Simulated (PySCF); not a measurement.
Run report: SiH3F, single-point calculation

System: SiH3F, multiplicity 3.
Method: CCSD(T)/STO-3G, UHF (PySCF 2.14.0).

The run did not end well. The geometry is that of the parent species in another charge or spin state. The geometry comes from this level: PBE0-D4/def2-TZVP.

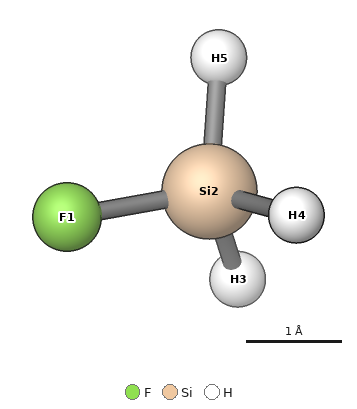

The structure (ball-and-stick view, seen at a tilt; atoms are numbered from 1 in the order of the input).

## Outcome

- outcome: not converged
- total energy: −385.079661 hartree
- SCF energy: −385.018798 hartree
- correlation energy: −0.060863 hartree
- (T) correction: −0.000669 hartree
- basis functions: 17
- T1 diagnostic: 0.014
- ⟨S²⟩: 2.002
- hardware: 1 thread of Arm Neoverse N1, 24 GiB of memory available, shared host
- wall time: 1.5 s
- peak memory: 0.1 GiB

## What went wrong

The run did not converge. Its last values are not results.

## The input (input.py)
```python
from pyscf import gto, scf, cc

molecule = gto.M(
    atom='''
F     -2.408645     0.307647     1.621385
Si     0.081825    -0.036472    -0.058015
H     -0.695041    -0.363961    -2.728198
H      1.452443    -2.301497     0.853400
H      1.663904     2.255199     0.233192
''',
    verbose=3,
    unit='bohr',
    max_memory=1860,
    spin=2,
    basis='sto-3g',
    charge=0,
)

calc0 = scf.UHF(molecule)
calc0.conv_tol = 1e-10
calc0.kernel()
if not calc0.converged:
    calc0 = calc0.newton().run(calc0.mo_coeff, calc0.mo_occ)

mycc = cc.CCSD(calc0, frozen=6)
mycc.kernel()
e_t = mycc.ccsd_t()
e_tot = mycc.e_tot + e_t
print('E = %.10f Eh' % e_tot)
```

Command:
```bash
OMP_NUM_THREADS=1 python input.py
```

## What the program printed
```
WARN: HOMO 0.283843200872421 >= LUMO -0.376679997477025

WARN: HOMO 0.189722279997371 >= LUMO 0.0043484134893127

WARN: HOMO 0.113373958428876 >= LUMO 0.00665735958339952

converged SCF energy = -385.018797514338  <S^2> = 2.001639  2S+1 = 3.0010925
UCCSD not converged
E(UCCSD) = -385.0789917793676  E_corr = -0.06019426502915845
UCCSD(T) correction = -0.000669192785987778
E = -385.0796609722 Eh
```
